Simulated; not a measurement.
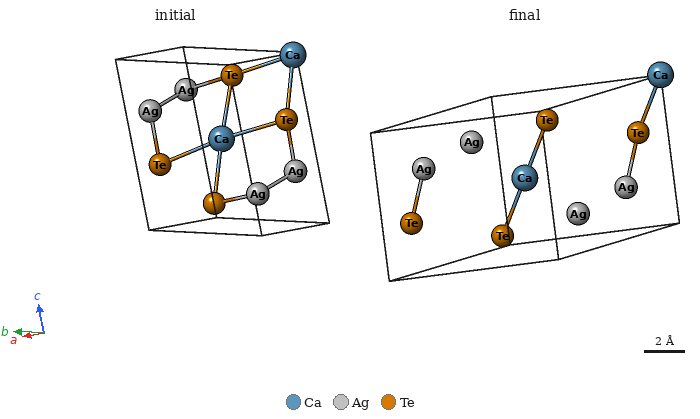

The structure of crystalline CaAg$_{2}$Te$_{2}$ (built on the CaSi2Ni2-139 type type) before (left) and after (right) a relaxation, at one scale.

Style: ball-and-stick. Shown: the cell of the calculation, reduced to other axes, from a free direction. Lengths and directions refer to the drawn axes.

Case: shaken.

All numbers below come from DFT, PBEsol, plane waves, PAW. Set-up: plane-wave cutoff 420 eV; k-point mesh 4 × 4 × 4; occupations fermi dirac; smearing width 0.05 eV; no spin polarisation; cell and atoms relaxed; force threshold 0.01 eV/Å; at most 120 steps.

Question: What changed between the two?

Answer: The run was cut off at its time limit before the relaxation converged, so the last structure is only a point on the way. The largest move relative to the cell is that of a Te atom, 0.72 Å roughly along [−2 3 −1]. Largest moves by element: Te 0.72 Å, Ag 0.48 Å, Ca 0.32 Å. The drawn cell changes as follows: a 5.410 → 7.385 Å (+36.5 %), b 5.831 → 8.628 Å (+48.0 %), c 9.440 → 7.841 Å (−16.9 %), α 81.7° → 90.1°, β 73.5° → 90.1°, γ 62.9° → 31.7°; the volume changes by +3.3 %. Near-neighbour distances that change, for instance: Ca–Te 3.297 → 6.204 Å, Ca–Te 3.446 → 6.206 Å, Ca–Te 3.491 → 6.204 Å, Ca–Te 3.853 → 6.206 Å. New bonds form, among them: Ag–Te (4.31 → 2.84 Å), Ag–Te (4.44 → 2.84 Å), Ag–Te (4.50 → 2.84 Å), Ag–Te (4.69 → 2.84 Å). Bonds break, among them: Ag–Te (2.58 → 4.58 Å), Ag–Te (2.72 → 4.58 Å), Ag–Te (2.75 → 4.58 Å), Ag–Te (2.99 → 4.58 Å). Among the angles between lasting bonds that change: Ca–Te–Ag 71.3° → 121.6°, Ca–Te–Ag 73.6° → 123.8°, Ca–Te–Ag 78.1° → 123.8°. Within 0.06 Å the space group is P1 at the start and C2/m at the end; at a tighter tolerance small leftover displacements or strains of the cell lower it. Over 28 accepted moves (32 points after the start) the energy falls by 352 meV per atom. Largest force component: 1.4 eV/Å at the start, 0.014 eV/Å at the end. The pressure goes from 3.09 to 0.04 GPa. The line search rejected the trial steps at points 30, 31 of the run. At 2 points the geometry stayed and the basis and grid were re-selected for the new cell (energy shift of 17.5 meV per atom at most each time). The run took 25 min on 2 threads of Arm Neoverse V2, with other jobs on the host, peak memory 1.1 GiB.
